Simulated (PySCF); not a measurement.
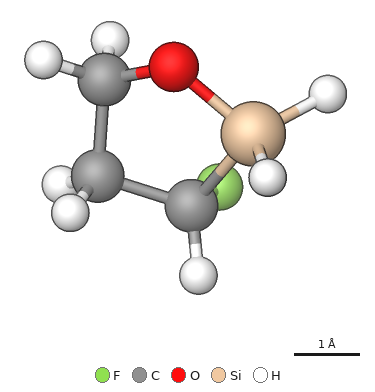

This is the input geometry for a relaxation of C$_{3}$H$_{7}$FOSi. A ball-and-stick model, seen at a tilt.

The start comes from GFN2-xTB. Its atoms were then displaced at random by about 0.01 Å.

Method: PySCF 2.14.0, density-fitted response routines, PBE0-D3(BJ)/def2-SVP geometry optimisation, gas phase.

```xyz
13

F     0.0556   -1.0405   -1.8195
C     0.0655   -1.0626   -0.4345
C    -1.1205   -0.2648    0.1218
C    -0.6260    1.2040    0.1809
O     0.6926    1.2539    0.5687
Si    1.5821   -0.0484    0.2039
H     0.0124   -2.1191   -0.1767
H    -1.9819   -0.3742   -0.4825
H    -1.3026   -0.6134    1.1610
H    -0.7599    1.6613   -0.7931
H    -1.2509    1.7768    0.9146
H     2.5207    0.2069   -0.8762
H     2.1187   -0.5967    1.4211
```

Predict the outcome.

Answer. The energy falls by 6.18 kcal/mol in 7 geometry steps. F1 moves most after the best rigid fit: 0.15 Å. By element the largest moves are F 0.15 Å, H 0.14 Å, C 0.06 Å, O 0.06 Å, Si 0.04 Å. Among the contacts that change: O5–Si6 1.619 → 1.680 Å, Si6–H13 1.439 → 1.492 Å, C3–H8 1.058 → 1.102 Å, C4–O5 1.375 → 1.416 Å. Bond angles that change, for instance: H12–Si6–H13 117.0° → 110.1°, H8–C3–H9 111.6° → 107.8°, F1–C2–H7 104.6° → 108.3°. Cost: 52 s on 1 thread of Arm Neoverse V1, with other jobs on the host.

The structure at the end:

```xyz
13

F     0.0230   -0.9009   -1.8521
C     0.0588   -1.0550   -0.4694
C    -1.0791   -0.2627    0.1573
C    -0.6751    1.2129    0.1544
O     0.6786    1.3073    0.5600
Si    1.5591   -0.0821    0.2169
H    -0.0096   -2.1303   -0.2401
H    -2.0273   -0.4411   -0.3761
H    -1.2075   -0.6049    1.1988
H    -0.7952    1.6361   -0.8596
H    -1.2963    1.8080    0.8419
H     2.6197    0.1447   -0.8035
H     2.1566   -0.6488    1.4611
```

The end point in the same view:

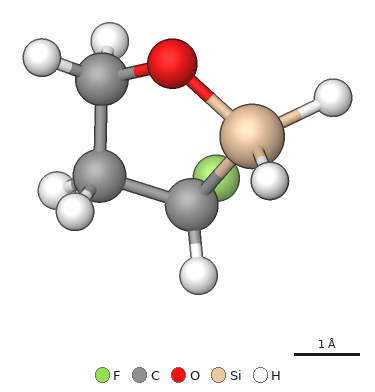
